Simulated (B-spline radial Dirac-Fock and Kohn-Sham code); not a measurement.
The flerovium atom, O6 (5f5/2) edge at 113.3 eV (a computed orbital energy). Computed with a B-spline radial atomic code: first Born approximation, a Dirac–Hartree–Slater potential with a Latter tail, continuum alone (no white lines).

A figure with this caption is to be made: «The generalised oscillator strength of one subshell against momentum transfer, at the energies in the key.» What will it show?

At 200 eV above the edge the optical limit (small q) is 1.44 keV⁻¹; the strength rises to 10.7 keV⁻¹ at q ≈ 2.5 bohr⁻¹ and has dropped to half near q ≈ 4.5 bohr⁻¹. At 50 eV above the edge the optical limit is 68.4 keV⁻¹.

Here it is:

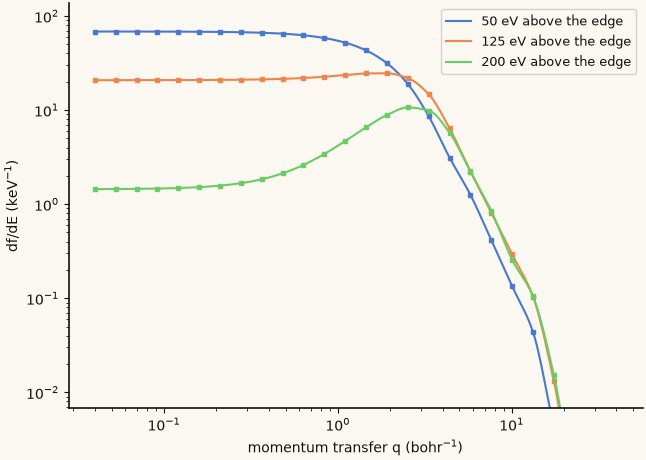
